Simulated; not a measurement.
**CH₂GeNO (SMILES O=C=[N][GeH2]) (doublet): density, localisation and related maps**

```yaml
atoms:
  - { symbol: O, position_ang: [1.3571, -2.0727, 1.3150] }
  - { symbol: C, position_ang: [0.8953, -1.2388, 0.6433] }
  - { symbol: N, position_ang: [0.4801, -0.3802, -0.0843] }
  - { symbol: Ge, position_ang: [-0.9691, 0.6575, -0.5060] }
  - { symbol: H, position_ang: [-0.7050, 1.1613, -1.9393] }
  - { symbol: H, position_ang: [-1.0163, 1.8087, 0.5252] }
```

Geometry: PBE0-D4/def2-TZVP.

These are results of UKS PBE0-D4/def2-TZVPP, not measurements.

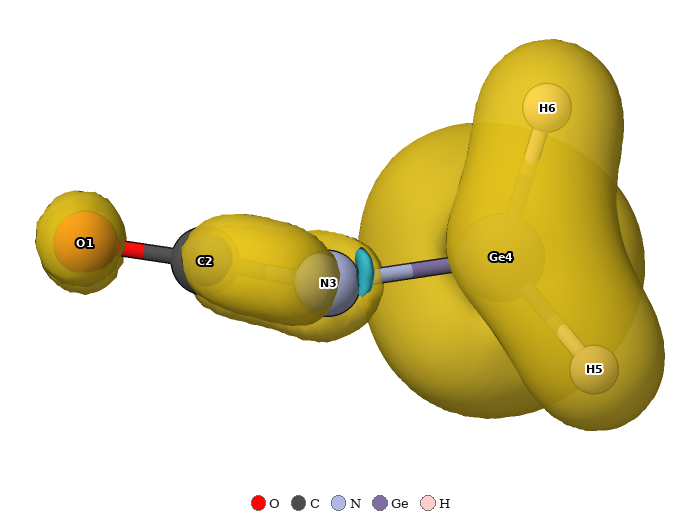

Figure 1. Isosurfaces of the spin density at +0.015 (yellow) and −0.015 e/Å³ (cyan), seen across its widest extent.

Describe the spin distribution.

The unpaired spin (1 electron) lies mostly on Ge4 (about 0.7), in electrons by Hirshfeld's partition.

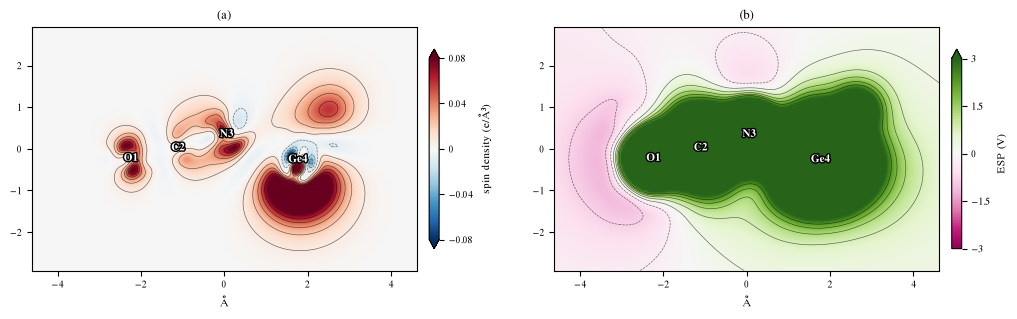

Figure 2. (a) spin density (α minus β); (b) molecular electrostatic potential on the plane of atoms C2, N3 and Ge4.

Describe what can be read from this map.

- Atoms in the plane: O, C, N and Ge.
- In this plane, outside the dense part of the molecule, the potential is most negative (−1.2 V) near O1.

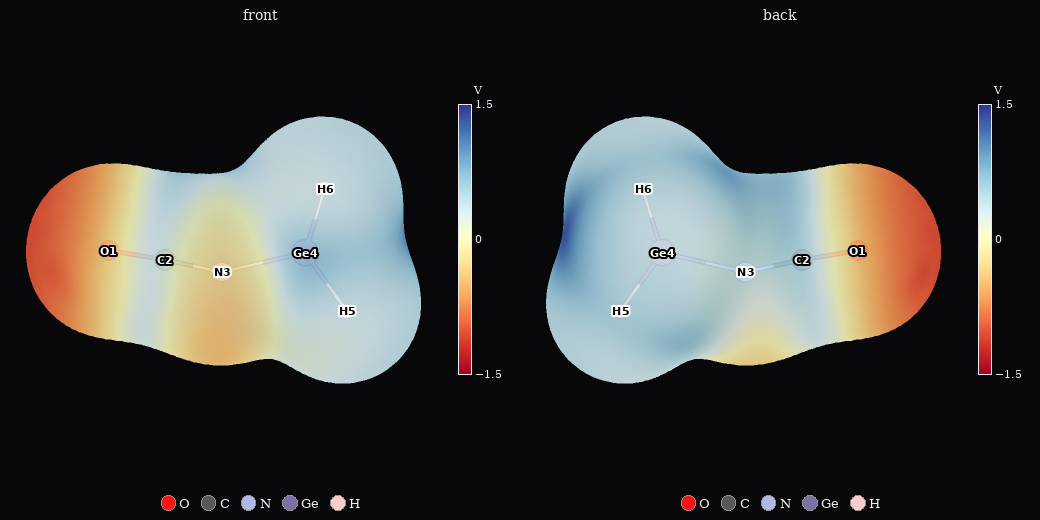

Figure 3. The electrostatic potential painted on the density surface at 0.001 e/bohr³, seen from the front and from behind; the colour scale runs from red (negative) to blue (positive).

Which sites attract a positive test charge, and which a negative one?

A positive charge is drawn to the negative regions and a negative charge to the positive ones. The most negative region (about −1.0 V, or −23 kcal/mol for a unit charge) lies over O1, the most positive (about +1.3 V, or +30 kcal/mol for a unit charge) over Ge4. O1 is a likely acceptor of a hydrogen bond.

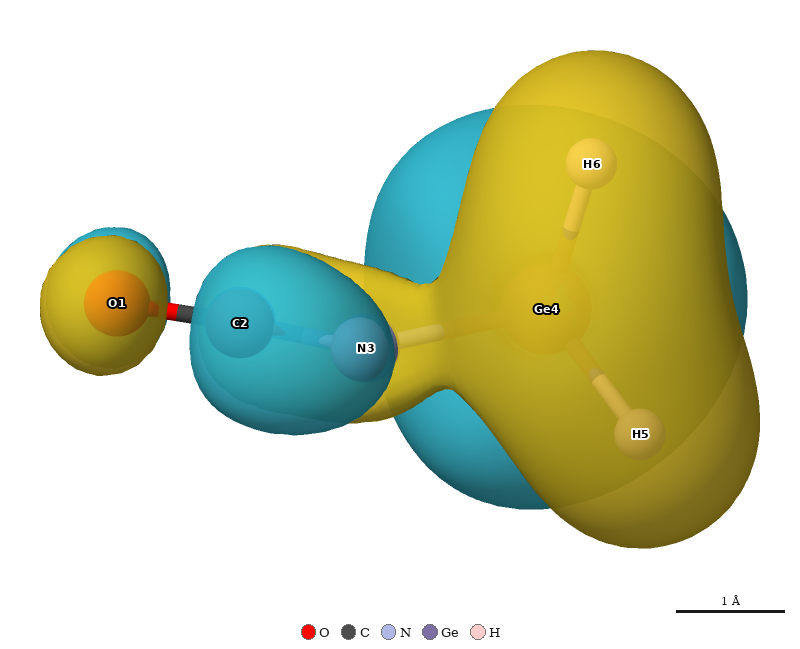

Figure 4. One frontier orbital at ±0.06 Å⁻³ᐟ² (yellow and cyan are the two phases), seen across its widest extent.

Which orbital is it: HOMO (β) or LUMO (β)?

The LUMO (β), at −3.31 eV. By Hirshfeld shares it lies mainly on Ge4 (about 70 %), H6 (about 10 %), H5 (about 5 %) and N3 (about 5 %).

Cost: the PBE0-D4/def2-TZVPP single point behind this (6 atoms in its input) took 2.6 s of wall time on 4 threads of Arm Neoverse V1. Command: `dft run in.yaml --threads 4 --pin off --events-out ev --progress --plain --max-ram 10444MiB`. The host was shared, so the time is rough. The program was a development build.
